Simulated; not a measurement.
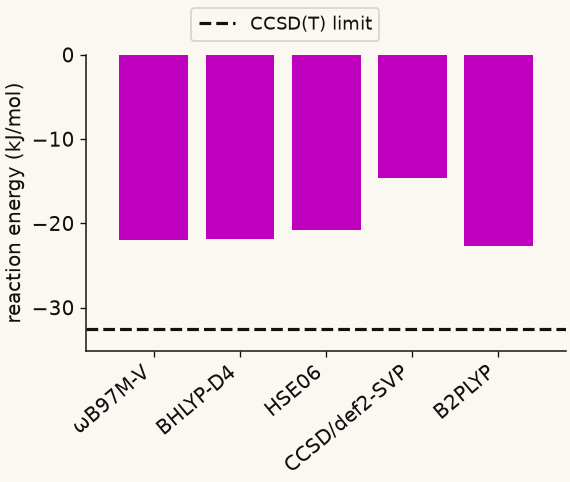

Electronic reaction energy of AlNH₃SF ([NH2][Al]([F])[SH]) + GaN₂H₄F ([NH2][Ga]([NH2])[F]) → AlHSF₂ ([F][Al]([F])[SH]) + GaN₃H₆ ([NH2][Ga]([NH2])[NH2]) (SMILES in brackets) at several levels (functionals in def2-TZVPP unless a basis is named), isolated molecules at PBE0-D4 triple-zeta geometries, minima by their frequencies, no zero-point or thermal terms. The line is frozen-core CCSD(T) at the basis limit (MP2 extrapolated from triple and quadruple zeta, plus CCSD(T) less MP2 in a smaller set). B2PLYP holds a correlation term that converges slowly with the basis, so part of the distance to the limit is basis error. No dispersion term is added to HSE06 and B2PLYP. The distance of CCSD/def2-SVP to the limit includes basis error. The limit lies 6.4 kJ/mol from CCSD(T)/def2-TZVPP, so the line itself is uncertain by a part of that.

**What range do the values span, the line included?**

From −32.5 kJ/mol (CCSD(T) limit) to −14.6 kJ/mol (CCSD/def2-SVP).

**Give the values.**

| level | kJ/mol | less CCSD(T) limit |
| --- | --- | --- |
| ωB97M-V | −21.9 | 10.6 |
| BHLYP-D4 | −21.8 | 10.7 |
| HSE06 | −20.7 | 11.8 |
| CCSD/def2-SVP | −14.6 | 18.0 |
| B2PLYP | −22.7 | 9.9 |
| CCSD(T) limit | −32.5 | 0.0 |

Known limits of this run: no scalar relativity up to krypton; outer-core shells are correlated without core-valence functions, which makes the correlated values less sure.
